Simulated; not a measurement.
**Run report: C₂H₅AlN₂, geometry relaxation**

The run: geometry relaxation of C₂H₅AlN₂, SMILES C#[C][Al]([NH2])[NH2]. Method and program: B3LYP/6-31G*, RKS.

The geometry comes from this level: PBE0-D4/def2-TZVP. Figures and captions count atoms from 1; the log counts them from 0 in places.

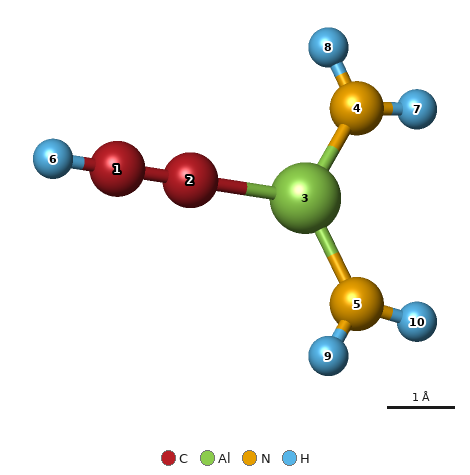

Fig. 1: The input geometry (ball-and-stick view, seen at a tilt; atoms are numbered from 1 in the order of the input). Sticks mark near contacts. Bond lengths as drawn: Al–C 1.91 Å, Al–N 1.76 Å, C–C 1.21 Å, C–H 1.07 Å and H–N 1.01 Å.

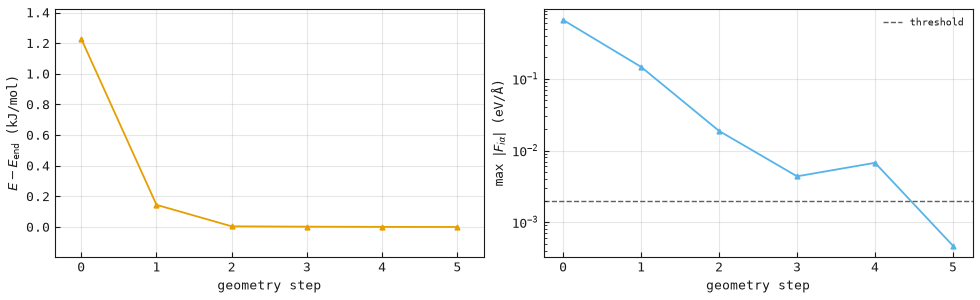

Fig. 2: Progress of the relaxation, step by step (the first geometry is step 0 here and step 1 in the log).

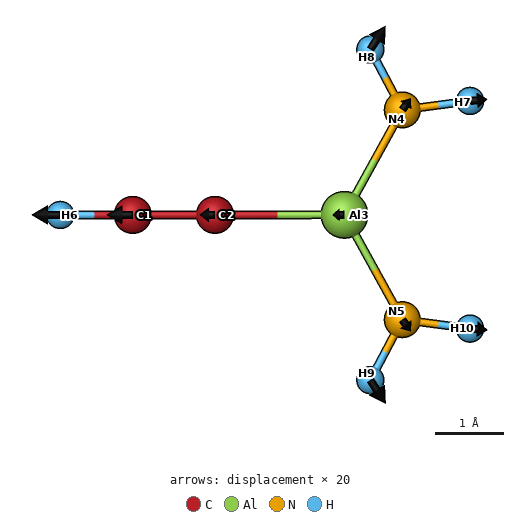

Fig. 3: The starting structure with the displacements as black arrows, magnified 20 times (ball-and-stick view, seen on its broad side). The two geometries are laid on each other by the best rigid fit. The atom that moves furthest after the best rigid fit is H6 (0.022 Å). By element the largest moves are H 0.022 Å, C 0.020 Å, N 0.011 Å, Al 0.009 Å. Distances before and after: Al3–N4 1.763 → 1.778 Å, C1–C2 1.210 → 1.218 Å, N4–H7 1.006 → 1.012 Å. The energy falls by 1.23 kJ/mol in 5 geometry steps. The largest force component goes from 0.66 to 0.00047 eV/Å. (Atoms are counted from 1 in the order of the input.)

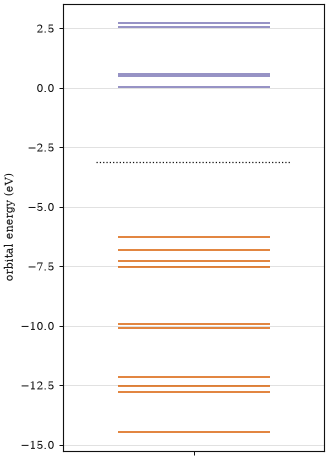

Fig. 4: Orbital energies near the frontier; the dotted line parts filled from empty levels, and levels within 0.02 eV of each other stand side by side. Highest filled −6.27 eV, lowest empty 0.02 eV, 6.29 eV apart.

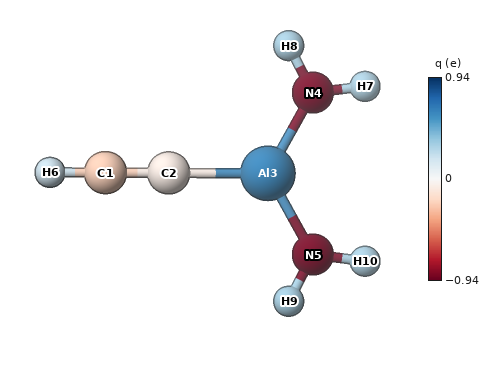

Fig. 5: Mulliken charges, as the colour of each atom (ball-and-stick view, seen on its broad side; atoms are numbered from 1 in the order of the input; Mulliken charges depend strongly on the basis). By element: C −0.22 to −0.07, Al +0.61, N −0.90 and H +0.19 to +0.32 e.

The input that produced these results follows, with the program's output.

## Input file
```yaml
crystal:
  periodic: [false, false, false]
  atoms:
    - symbol: C
      position_ang: [-2.368100, 1.221100, 0.873300]
    - symbol: C
      position_ang: [-1.345900, 0.693600, 0.497800]
    - symbol: Al
      position_ang: [0.265700, -0.138000, -0.094200]
    - symbol: "N"
      position_ang: [0.247600, -1.861100, -0.467000]
    - symbol: "N"
      position_ang: [1.722400, 0.842900, -0.249900]
    - symbol: H
      position_ang: [-3.269100, 1.686000, 1.204200]
    - symbol: H
      position_ang: [1.027400, -2.410800, -0.785900]
    - symbol: H
      position_ang: [-0.574800, -2.435200, -0.383700]
    - symbol: H
      position_ang: [1.750000, 1.827100, -0.041300]
    - symbol: H
      position_ang: [2.627700, 0.523400, -0.550300]
basis:
  gaussian: {orbitals: "6-31G*"}
hamiltonian: {xc: {name: B3LYP}}
output: {orbitals: {seedname: orbitals}}
relax: {f_tol: 0.002}
```

Run as:
```bash
dft run job.yaml --threads 1 --pin off --max-ram 3480MiB --events-out events.jsonl --progress --plain --runs-dir runs
```

## Output
```
The last accepted step is kept in runs//last_step.txt (removed where the run ends without a failure and the disk answers)
Functional definition: B3LYP
  name "B3LYP"
  parameter a0 = 0.2
  parameter ax = 0.72
  parameter ac = 0.81
  exchange = (1 - a0 - ax)*slater_x + ax*b88_x + a0*exact_x
  correlation = (1 - ac)*vwn_rpa_c + ac*lyp_c
982 factors; integrals over basis functions are off by at most 4.2e-4 eV
mean field evaluation 1: about -11716.5370 eV, gradient 8.9e1 eV
mean field evaluation 2: about -11698.9189 eV, gradient 1.2e2 eV
mean field evaluation 4: about -11732.5417 eV, gradient 8.9e0 eV
mean field evaluation 8: about -11732.7510 eV, gradient 3.5e-1 eV
mean field evaluation 16: about -11732.7513 eV, gradient 4.7e-6 eV
mean field -11732.75133601 eV, -431.1706588539 hartree, gradient 4.8e-6 eV, S^2 0.000000; 0 other end points of the search recorded, 0 dependent functions left out
the calculation of the forces begins
reference -11732.75157933 eV, -431.1706677958 hartree; 22, 22 occupied and 67, 67 virtual orbitals, 982 factors
relax step   1: F+E_penalty+E_count = -11732.75133601 eV  Δ(F+E_penalty+E_count) = +0.000e0 eV  max|allowed force component| = 6.650e-1 eV/Å  Δτ_max = 0.0000 Å  (28 SCF iters, accepted)
these checks for a lower state are left out or cut short: starts, cluster_reference, orbital_swaps, neighbouring_geometries, increment
982 factors; integrals over basis functions are off by at most 4.3e-4 eV
mean field -11732.76257027 eV, -431.1710717054 hartree, gradient 1.4e-5 eV, S^2 0.000000; 0 other end points of the search recorded, 0 dependent functions left out
the calculation of the forces begins
reference -11732.76281382 eV, -431.1710806556 hartree; 22, 22 occupied and 67, 67 virtual orbitals, 982 factors
relax step   2: F+E_penalty+E_count = -11732.76257027 eV  Δ(F+E_penalty+E_count) = -1.123e-2 eV  max|allowed force component| = 1.471e-1 eV/Å  Δτ_max = 0.0145 Å  (30 SCF iters, accepted)
these checks for a lower state are left out or cut short: starts, cluster_reference, orbital_swaps, neighbouring_geometries, increment
982 factors; integrals over basis functions are off by at most 4.3e-4 eV
mean field -11732.76402313 eV, -431.1711250971 hartree, gradient 1.4e-5 eV, S^2 0.000000; 0 other end points of the search recorded, 0 dependent functions left out
the calculation of the forces begins
reference -11732.76426680 eV, -431.1711340517 hartree; 22, 22 occupied and 67, 67 virtual orbitals, 982 factors
relax step   3: F+E_penalty+E_count = -11732.76402313 eV  Δ(F+E_penalty+E_count) = -1.453e-3 eV  max|allowed force component| = 1.876e-2 eV/Å  Δτ_max = 0.0073 Å  (24 SCF iters, accepted)
these checks for a lower state are left out or cut short: starts, cluster_reference, orbital_swaps, neighbouring_geometries, increment
982 factors; integrals over basis functions are off by at most 4.3e-4 eV
mean field evaluation 32: about -11732.7640 eV, gradient 6.9e-2 eV
mean field -11732.76404636 eV, -431.1711259507 hartree, gradient 3.7e-5 eV, S^2 0.000000; 0 other end points of the search recorded, 0 dependent functions left out
the calculation of the forces begins
reference -11732.76429002 eV, -431.1711349051 hartree; 22, 22 occupied and 67, 67 virtual orbitals, 982 factors
relax step   4: F+E_penalty+E_count = -11732.76404636 eV  Δ(F+E_penalty+E_count) = -2.323e-5 eV  max|allowed force component| = 4.360e-3 eV/Å  Δτ_max = 0.0017 Å  (20 SCF iters, accepted)
these checks for a lower state are left out or cut short: starts, cluster_reference, orbital_swaps, neighbouring_geometries, increment
982 factors; integrals over basis functions are off by at most 4.3e-4 eV
mean field -11732.76406066 eV, -431.1711264762 hartree, gradient 4.7e-5 eV, S^2 0.000000; 0 other end points of the search recorded, 0 dependent functions left out
the calculation of the forces begins
reference -11732.76430430 eV, -431.1711354298 hartree; 22, 22 occupied and 67, 67 virtual orbitals, 982 factors
relax step   5: F+E_penalty+E_count = -11732.76406066 eV  Δ(F+E_penalty+E_count) = -1.430e-5 eV  max|allowed force component| = 6.733e-3 eV/Å  Δτ_max = 0.0029 Å  (19 SCF iters, accepted)
these checks for a lower state are left out or cut short: starts, cluster_reference, orbital_swaps, neighbouring_geometries, increment
982 factors; integrals over basis functions are off by at most 4.3e-4 eV
mean field -11732.76406702 eV, -431.1711267097 hartree, gradient 2.4e-5 eV, S^2 0.000000; 0 other end points of the search recorded, 0 dependent functions left out
the calculation of the forces begins
reference -11732.76431064 eV, -431.1711356626 hartree; 22, 22 occupied and 67, 67 virtual orbitals, 982 factors
relax step   6: F+E_penalty+E_count = -11732.76406702 eV  Δ(F+E_penalty+E_count) = -6.354e-6 eV  max|allowed force component| = 4.673e-4 eV/Å  Δτ_max = 0.0019 Å  (20 SCF iters, accepted)
982 factors; integrals over basis functions are off by at most 4.3e-4 eV
mean field -11732.76406702 eV, -431.1711267097 hartree, gradient 2.4e-5 eV, S^2 0.000000; 1 other end points of the search recorded, 0 dependent functions left out
the calculation of the forces begins
reference -11732.76431064 eV, -431.1711356626 hartree; 22, 22 occupied and 67, 67 virtual orbitals, 982 factors
Total energy: -11732.76431064 eV, -431.1711356626 hartree
Atom 0 at    -2.384698     1.229580     0.879374 Å, force     0.000025    -0.000031    -0.000045 eV/Å
Atom 1 at    -1.355593     0.698596     0.501354 Å, force    -0.000209     0.000122     0.000086 eV/Å
Atom 2 at     0.258050    -0.133971    -0.091422 Å, force    -0.000123     0.000056     0.000046 eV/Å
Atom 3 at     0.248789    -1.871418    -0.469630 Å, force     0.000407    -0.000295    -0.000206 eV/Å
Atom 4 at     1.731982     0.847775    -0.251261 Å, force     0.000467    -0.000150    -0.000194 eV/Å
Atom 5 at    -3.287303     1.695288     1.210910 Å, force     0.000063    -0.000027     0.000005 eV/Å
Atom 6 at     1.037825    -2.417529    -0.789991 Å, force     0.000267     0.000431     0.000048 eV/Å
Atom 7 at    -0.573562    -2.455466    -0.388438 Å, force    -0.000449    -0.000007     0.000127 eV/Å
Atom 8 at     1.768051     1.837512    -0.043688 Å, force    -0.000242     0.000366     0.000157 eV/Å
Atom 9 at     2.639359     0.518632    -0.554208 Å, force    -0.000207    -0.000466    -0.000025 eV/Å
Dipole moment:     0.156809    -0.080900    -0.057672 e Å
```

## Trajectory as extended XYZ (Å, eV, eV/Å), 6 frames, from step=1 to step=6
```
10
Properties=species:S:1:pos:R:3:forces:R:3 step=1 energy=-11732.75134
C    -2.3681    1.2211    0.8733   -0.6650   0.3430   0.2441
C    -1.3459    0.6936    0.4978    0.6615  -0.3415  -0.2429
Al    0.2657   -0.1380   -0.0942   -0.2883   0.1491   0.1059
N     0.2476   -1.8611   -0.4670    0.0154  -0.0927  -0.0243
N     1.7224    0.8429   -0.2499    0.0871   0.0417  -0.0130
H    -3.2691    1.6860    1.2042   -0.0604   0.0312   0.0223
H     1.0274   -2.4108   -0.7859    0.2035  -0.1503  -0.0846
H    -0.5748   -2.4352   -0.3837   -0.2087  -0.1520   0.0198
H     1.7500    1.8271   -0.0413    0.0116   0.2522   0.0523
H     2.6277    0.5234   -0.5503    0.2433  -0.0807  -0.0795
10
Properties=species:S:1:pos:R:3:forces:R:3 step=2 energy=-11732.76257
C    -2.3792    1.2268    0.8774    0.0390  -0.0203  -0.0145
C    -1.3499    0.6957    0.4992   -0.0325   0.0168   0.0119
Al    0.2638   -0.1370   -0.0936   -0.1471   0.0760   0.0543
N     0.2486   -1.8678   -0.4688    0.0052  -0.1081  -0.0251
N     1.7287    0.8459   -0.2509    0.0952   0.0573  -0.0117
H    -3.2813    1.6923    1.2088   -0.0182   0.0094   0.0068
H     1.0327   -2.4187   -0.7889    0.0444  -0.0328  -0.0185
H    -0.5763   -2.4459   -0.3857   -0.0449  -0.0370   0.0033
H     1.7583    1.8343   -0.0419    0.0060   0.0566   0.0109
H     2.6375    0.5235   -0.5527    0.0529  -0.0179  -0.0174
10
Properties=species:S:1:pos:R:3:forces:R:3 step=3 energy=-11732.76402
C    -2.3826    1.2285    0.8786    0.0043  -0.0023  -0.0017
C    -1.3535    0.6975    0.5006    0.0017  -0.0008  -0.0005
Al    0.2607   -0.1354   -0.0923   -0.0188   0.0097   0.0066
N     0.2480   -1.8725   -0.4697   -0.0002  -0.0158  -0.0034
N     1.7325    0.8490   -0.2511    0.0136   0.0093  -0.0014
H    -3.2853    1.6943    1.2101    0.0012  -0.0006  -0.0004
H     1.0342   -2.4228   -0.7902    0.0001   0.0054   0.0012
H    -0.5769   -2.4529   -0.3871    0.0026   0.0013  -0.0003
H     1.7640    1.8387   -0.0424    0.0002  -0.0028  -0.0007
H     2.6418    0.5245   -0.5536   -0.0047  -0.0033   0.0005
10
Properties=species:S:1:pos:R:3:forces:R:3 step=4 energy=-11732.76405
C    -2.3833    1.2289    0.8789    0.0005  -0.0004  -0.0003
C    -1.3543    0.6979    0.5008    0.0028  -0.0014  -0.0011
Al    0.2596   -0.1348   -0.0921   -0.0029   0.0014   0.0014
N     0.2484   -1.8723   -0.4698   -0.0032  -0.0028   0.0001
N     1.7325    0.8486   -0.2513    0.0007   0.0044   0.0007
H    -3.2859    1.6946    1.2105    0.0004  -0.0002  -0.0001
H     1.0353   -2.4215   -0.7901    0.0015   0.0037   0.0004
H    -0.5759   -2.4537   -0.3875    0.0017  -0.0001  -0.0005
H     1.7652    1.8383   -0.0428    0.0010  -0.0013  -0.0005
H     2.6413    0.5229   -0.5537   -0.0024  -0.0034  -0.0002
10
Properties=species:S:1:pos:R:3:forces:R:3 step=5 energy=-11732.76406
C    -2.3842    1.2293    0.8792   -0.0009   0.0004   0.0003
C    -1.3551    0.6983    0.5012    0.0001  -0.0001   0.0004
Al    0.2585   -0.1342   -0.0913    0.0067  -0.0034  -0.0035
N     0.2488   -1.8718   -0.4697   -0.0047   0.0033   0.0021
N     1.7323    0.8480   -0.2513   -0.0055   0.0020   0.0021
H    -3.2868    1.6951    1.2106   -0.0002   0.0001   0.0001
H     1.0369   -2.4191   -0.7902    0.0014   0.0012   0.0000
H    -0.5745   -2.4545   -0.3880    0.0015  -0.0012  -0.0006
H     1.7667    1.8377   -0.0433    0.0019  -0.0005  -0.0006
H     2.6402    0.5203   -0.5542   -0.0002  -0.0018  -0.0002
10
Properties=species:S:1:pos:R:3:forces:R:3 step=6 energy=-11732.76407
C    -2.3847    1.2296    0.8794    0.0000   0.0000   0.0000
C    -1.3556    0.6986    0.5014   -0.0002   0.0001   0.0001
Al    0.2581   -0.1340   -0.0914   -0.0001   0.0001   0.0000
N     0.2488   -1.8714   -0.4696    0.0004  -0.0003  -0.0002
N     1.7320    0.8478   -0.2513    0.0005  -0.0001  -0.0002
H    -3.2873    1.6953    1.2109    0.0001   0.0000   0.0000
H     1.0378   -2.4175   -0.7900    0.0003   0.0004   0.0000
H    -0.5736   -2.4555   -0.3884   -0.0004   0.0000   0.0001
H     1.7681    1.8375   -0.0437   -0.0002   0.0004   0.0002
H     2.6394    0.5186   -0.5542   -0.0002  -0.0005   0.0000
```

## Key numbers

```tsv
quantity	value
outcome	converged
total energy	−431.171136 hartree
basis functions	89
largest force	0.001 eV/Å
SCF solution under orbital rotations	stable
HOMO	−6.27 eV
LUMO	0.02 eV
dipole moment	0.89 D
hardware	1 thread of Arm Neoverse V2, 24 GiB of memory available, shared host
wall time	23 s
peak memory	0.18 GiB
```
